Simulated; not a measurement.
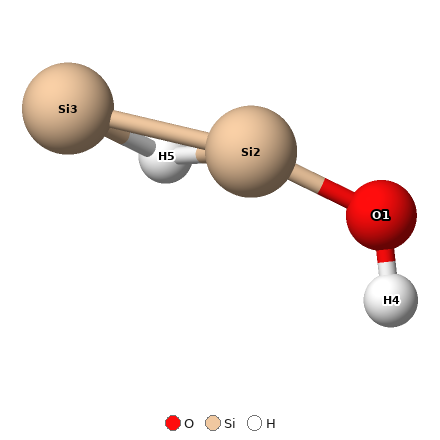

The system is H₂OSi₂ (SMILES O[Si]#[SiH]) with the probe Li+; the picture shows it without the atoms that are moved over the map. 
- The probe is moved over a plane parallel to the molecule's main plane, 2.67 Å above it.
- First axis: x of the probe's Li atom. Second axis: y of the probe's Li atom.
- Nothing is relaxed (molecule and probe rigid).
- The scan uses a 21 × 17 grid.
- All energies are given in kcal/mol relative to the lowest grid point.
- Level of theory: RHF/def2-TZVP.

Range: x of the probe's Li atom from −3.60 to 3.60 Å; y of the probe's Li atom from −2.88 to 2.88 Å.

Question: What landscape does the calculation give?

Answer: The lowest grid point is at x of the probe's Li atom = −1.44 Å, y of the probe's Li atom = −0.72 Å [nearest 1 Si at 2.79 Å]. It is the only kind of minimum in the scanned range. The highest grid point, x of the probe's Li atom = 2.88 Å, y of the probe's Li atom = −1.44 Å [nearest 1 H at 2.34 Å], lies 40.1 kcal/mol above the lowest. Fitted over the points near the minimum, the curvatures are about 0.31 and 0.38 eV/Å² along the soft and the stiff direction.

```csv
"y of the probe's Li atom ↓, x of the probe's Li atom →",−3.60,−2.88,−2.16,−1.44,−0.72,0.00,0.72,1.44,2.16,2.88,3.60
2.88,22.1,21.5,21.1,21.0,21.6,23.1,25.0,26.5,27.4,27.9,28.2
2.16,20.0,18.6,17.4,16.8,17.5,20.0,23.3,25.9,27.4,28.2,28.7
1.44,16.9,14.4,12.2,10.9,11.8,15.9,21.0,25.0,27.5,28.9,29.6
0.72,13.7,10.1,7.2,5.3,6.7,12.4,19.3,24.9,28.8,30.9,31.6
0.00,11.3,6.9,3.7,1.6,3.3,10.0,18.5,26.5,32.4,34.8,34.6
−0.72,10.8,5.8,2.0,0.0,1.8,8.7,18.8,29.1,36.6,38.8,37.4
−1.44,12.6,7.7,3.7,2.0,4.0,10.5,20.4,30.9,38.2,40.1,38.5
−2.16,15.8,12.0,8.9,7.8,9.7,15.1,23.0,31.2,36.9,38.7,37.6
−2.88,19.3,17.0,15.1,14.6,16.2,20.1,25.6,31.1,34.9,36.3,35.9
```

The table holds every second grid line.

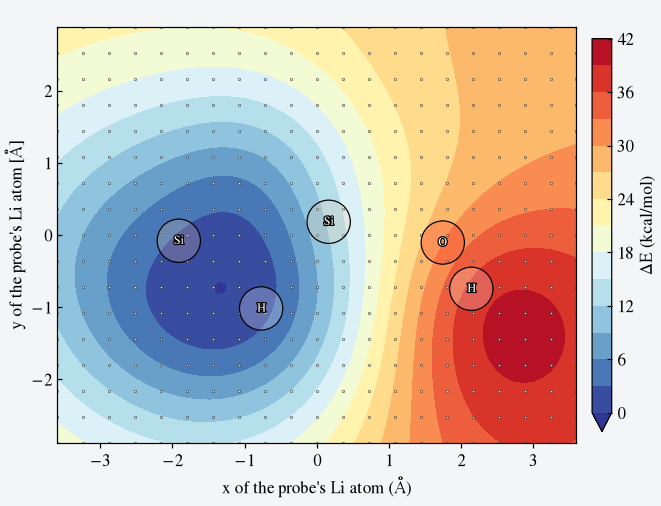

In the figure: filled contours, dots at the grid points, labelled circles for the molecule's atoms, projected on the plane. Between grid points the surface is interpolated.

The whole map (357 points run) took 36 min on 1 thread of Arm Neoverse N1 (shared host).
